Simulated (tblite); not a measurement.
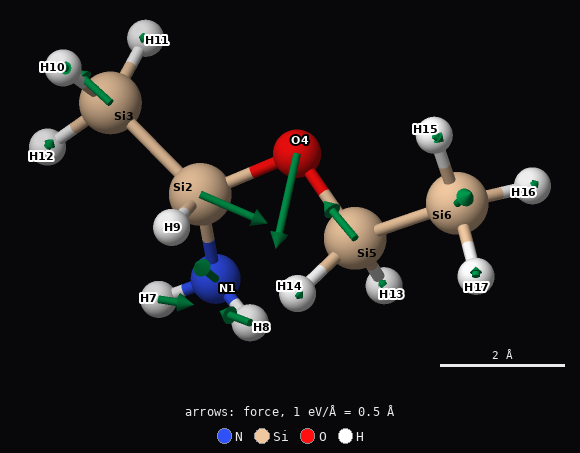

Starting geometry of Si4NH11O with the computed forces as green arrows. Style: ball-and-stick. Shown at a tilt.

Method: GFN2-xTB geometry optimisation, gas phase (tblite 0.8.0). 

**What follows when this structure is relaxed?**

It isn't relaxed: the largest force vector, on O4, is 3.18 eV/Å. The final displacements have little in common with the starting forces (cosine between the two patterns 0.17). Over 149 geometry steps the energy falls by 28.9 kcal/mol. The largest move after the best rigid fit is that of H11, 2.02 Å. By element the largest moves are H 2.02 Å, O 1.96 Å, Si 1.18 Å, N 1.01 Å. Near-neighbour distances that change, for instance: Si2–Si5 2.733 → 3.174 Å, O4–Si5 1.737 → 1.621 Å, Si2–Si3 2.190 → 2.295 Å, Si2–O4 1.731 → 1.628 Å. Among the angles between lasting bonds that change: Si2–O4–Si5 104.0° → 155.3°, Si2–N1–H8 106.7° → 118.7°, Si2–N1–H7 108.9° → 119.6°. Among other motions, groups turn about Si2–O4 by about 155°, O4–Si5 by about 135°, Si5–Si6 by about 50°. The run took 2.3 s on 1 thread of Arm Neoverse N1 (shared host).
